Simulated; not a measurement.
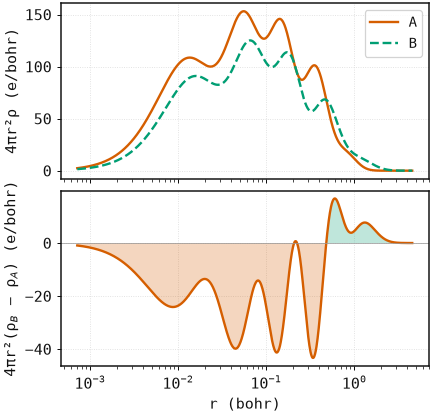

Two nuclei with the same 68 electrons, [Xe] 4f14, were computed: Lu³⁺; Po¹⁶⁺. The calculation used the in-house radial solver at this level: non-relativistic Kohn-Sham, r2SCAN, spin-polarised, spherical densities, point nucleus.

The plot shows both radial densities and the radial density of run B less that of run A; on the logarithmic r axis, areas aren't charges.

### Which run is A and which is B? Where does the charge move?

A is Po¹⁶⁺; B is Lu³⁺. B holds 11 electrons more than A where the difference is positive (most at r = 0.60 bohr) and 11 electrons fewer where it is negative (most at r = 0.34 bohr), with no net change. The larger nuclear charge draws every shell in.

Of two timed runs behind this, the shorter took 0.22 s of wall time and the longer 0.24 s, on one thread (processor not recorded).
